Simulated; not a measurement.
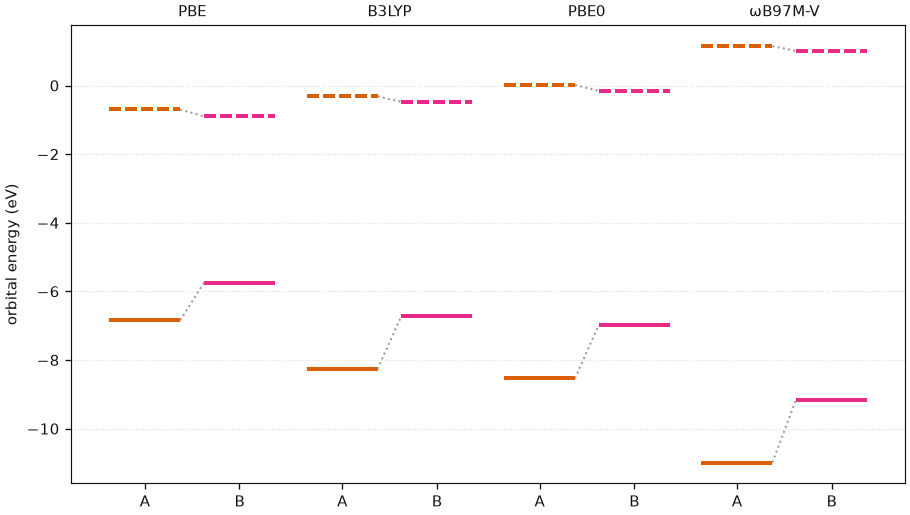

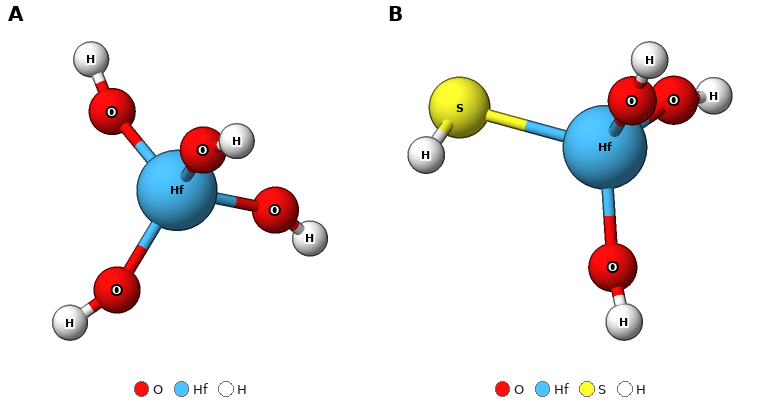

One change: A, HfH₄O₄ (SMILES [OH][Hf]([OH])([OH])[OH]), becomes B, HfH₄SO₃ (SMILES [OH][Hf]([OH])([OH])[SH]). OH on Hf is replaced by SH. HOMO (solid) and LUMO (dashed) computed in def2-TZVPP at PBE0-D4/def2-TZVP geometries, both minima by their frequencies, gas phase. Empty levels above zero depend strongly on the basis.

What does the change do to HOMO and LUMO?

PBE: the HOMO rises by 1.10 eV, the LUMO falls by 0.20 eV, and the separation goes from 6.14 to 4.85 eV. B3LYP: the HOMO rises by 1.55 eV, the LUMO falls by 0.16 eV, and the separation goes from 7.94 to 6.24 eV. PBE0: the HOMO rises by 1.55 eV, the LUMO falls by 0.17 eV, and the separation goes from 8.55 to 6.83 eV. ωB97M-V: the HOMO rises by 1.84 eV, the LUMO falls by 0.14 eV, and the separation goes from 12.14 to 10.16 eV.

Do the functionals agree on the effect?

They agree on the direction for both levels; the HOMO shift lies between 1.10 and 1.84 eV and the LUMO shift between −0.20 and −0.14 eV, while the separations themselves differ by up to 6.0 eV between functionals.

Caveats: core potentials past krypton; spin-orbit coupling is left out, and with Hf it can shift these values.
